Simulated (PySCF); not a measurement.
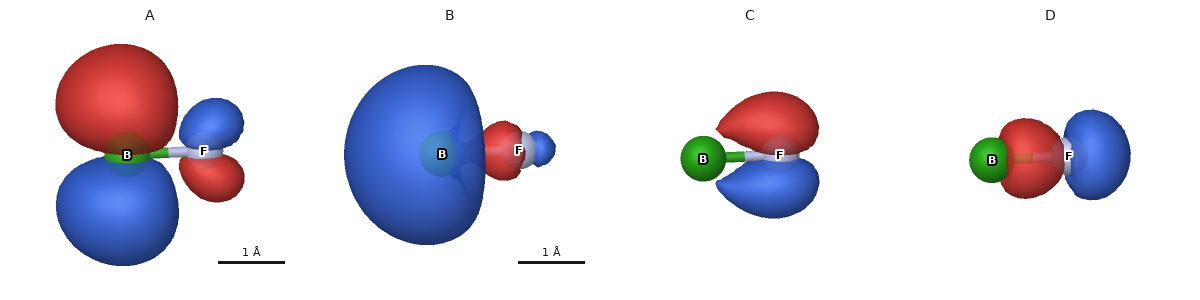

*BF (charge +1, doublet). Four frontier β-spin orbitals, each drawn at the value that holds 80 % of its norm (blue and red are the two phases), in no order; of a degenerate pair one member is drawn.*

The calculation used PBE0/def2-TZVPPD, non-relativistic Hamiltonian with scalar-relativistic core potentials where named, at a bond length of 1.215 Å (PySCF 2.14.0).

Name the orbitals and rank them from lowest to highest energy.

Orbital D: σ, occupied in this spin, −26.25 eV; mainly on F (85 %).
Orbital C: π, occupied in this spin, −23.95 eV; mainly on F (90 %).
Orbital B: σ, empty in this spin, −13.25 eV; mainly on B (95 %).
Orbital A: π, empty in this spin, −8.73 eV; mainly on B (95 %).
